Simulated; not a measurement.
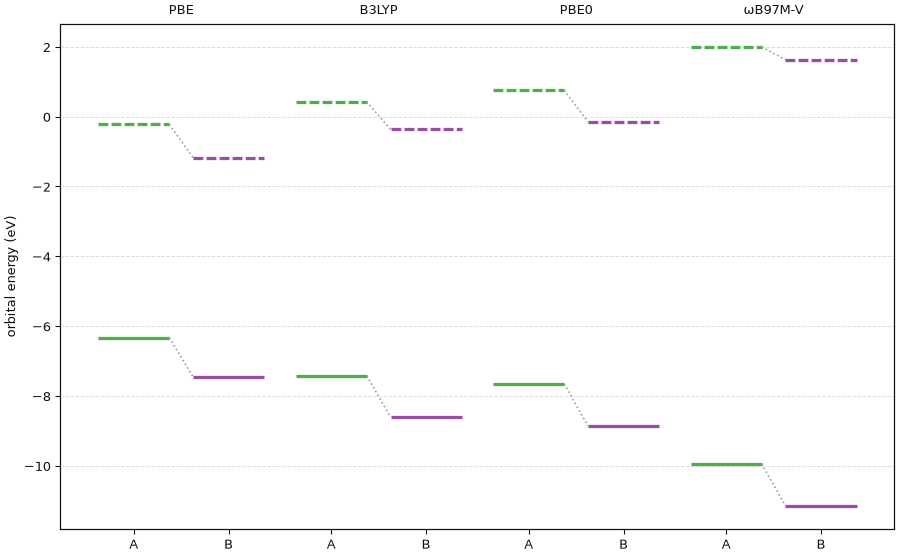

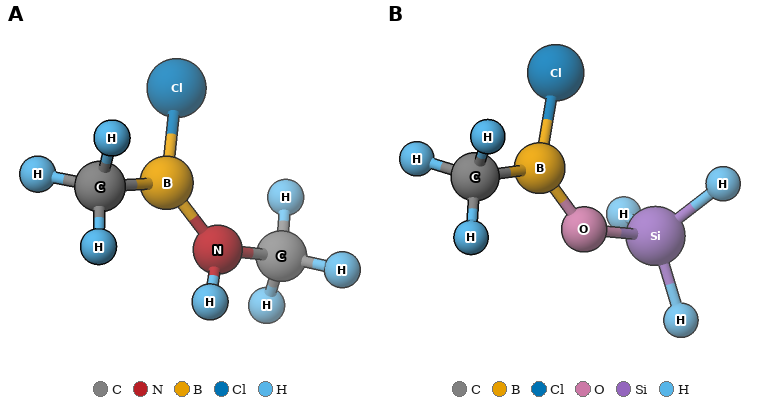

One change: A, C₂H₇BClN (SMILES CNB(C)Cl), becomes B, CH₆BClOSi (SMILES CB(Cl)O[SiH3]). CH₄N (bound through N) on B is replaced by SiH₃O (bound through O). HOMO (solid) and LUMO (dashed) computed in def2-TZVPP at PBE0-D4/def2-TZVP geometries, both minima by their frequencies, gas phase. Empty levels above zero depend strongly on the basis.

> What does the change do to HOMO and LUMO?

PBE: the HOMO falls by 1.12 eV, the LUMO falls by 0.95 eV, and the separation goes from 6.11 to 6.28 eV. B3LYP: the HOMO falls by 1.18 eV, the LUMO falls by 0.79 eV, and the separation goes from 7.85 to 8.24 eV. PBE0: the HOMO falls by 1.21 eV, the LUMO falls by 0.90 eV, and the separation goes from 8.41 to 8.71 eV. ωB97M-V: the HOMO falls by 1.20 eV, the LUMO falls by 0.36 eV, and the separation goes from 11.94 to 12.78 eV.

> Do the functionals agree on the effect?

They agree on the direction for both levels; the HOMO shift lies between −1.21 and −1.12 eV and the LUMO shift between −0.95 and −0.36 eV, while the separations themselves differ by up to 6.5 eV between functionals.

Note: one conformer of each flexible molecule.
